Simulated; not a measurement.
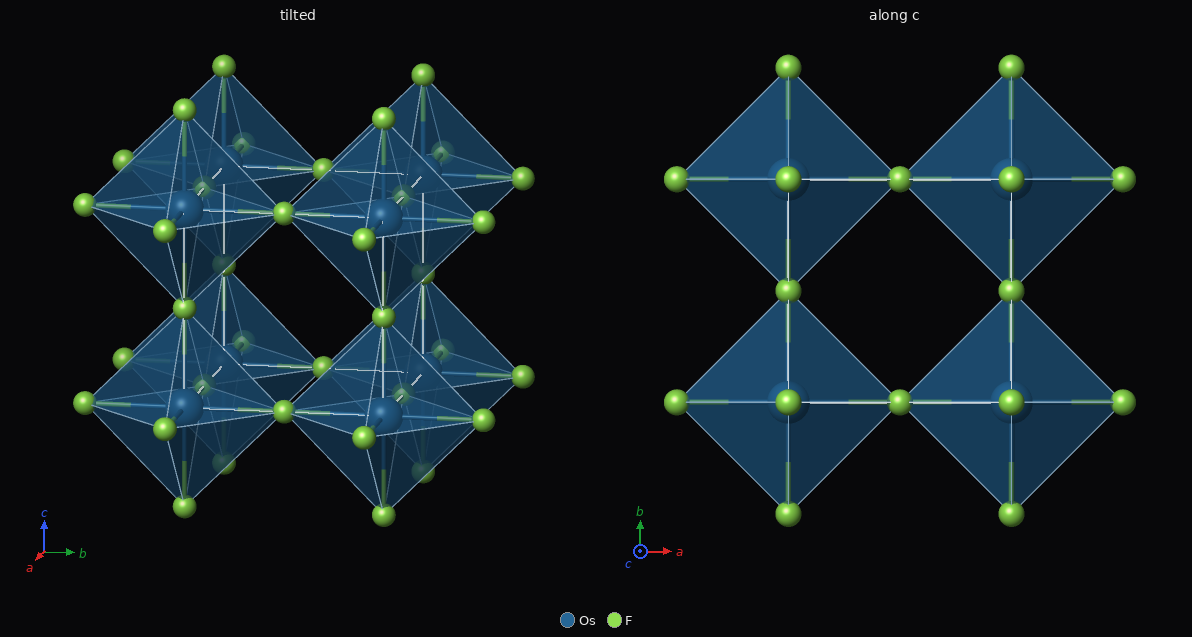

Shown here is a polyhedral view of the crystal, taken slightly off an axis and along the c axis. The frame is the conventional unit cell; atoms at its boundary are shown with their periodic copies. Some neighbours outside the box are added.

OsF3, ReO₃ type, space group Pm-3m (No. 221), a = 4.030 Å, b = 4.030 Å, c = 4.030 Å, α = 90.00°, β = 90.00°, γ = 90.00°. Origin of the cell: a structure type filled with these elements by a generator (whether the compound takes this form wasn't checked). Earlier steps of the study, as a rule a relaxation of our own, may have changed the cell and positions, so they can lie some per cent off the listed ones. An electronic-structure calculation with the program was run on it.

This one geometry was computed with an electronic-structure code (DFT, plane waves, PAW) at five levels of theory: PBE with spin-orbit coupling, PBE, PBEsol, LDA and r2SCAN.

> Which level gives the highest pressure at this volume, and what does that say about its equilibrium volume?

Highest: PBE with spin-orbit coupling (2.1 GPa), which points to the largest equilibrium volume. Lowest, with the smallest volume: LDA (-8.4 GPa). Levels within 0.5 GPa of each other can't be told apart.

> How does the band gap change with the level of theory?

All levels give a metal.

> Collect the results in a table.

| level | cutoff (eV) | k-mesh of the run's cell | gap (eV) | pressure (GPa) |
| --- | --- | --- | --- | --- |
| PBE with spin-orbit coupling | 420 | 10×10×10 | metal | 2.1 |
| PBE | 420 | 10×10×10 | metal | 0.0 |
| PBEsol | 420 | 10×10×10 | metal | -4.5 |
| LDA | 420 | 10×10×10 | metal | -8.4 |
| r2SCAN | 500 | 10×10×10 | metal | -2.1 |

Gaps are taken on the k-mesh, the band path or extra points of each run.

Wall time of the runs with 4 atoms in the input: PBE single point, 2.4 s; PBEsol single point, 6.2 s; LDA single point, 7.1 s; r2SCAN single point, 18 s; PBE single point with spin-orbit coupling, 2.8 min. They ran on 2 threads of Arm Neoverse V2. Launch command: `dft run input.yaml --threads 2 --pin off --max-ram 2662MiB --backend cpu --events-out ev --progress --plain --runs-dir out`. The times give a sense of scale, and aren't a controlled comparison. The hosts were shared, so the times are rough. The program was a development build.
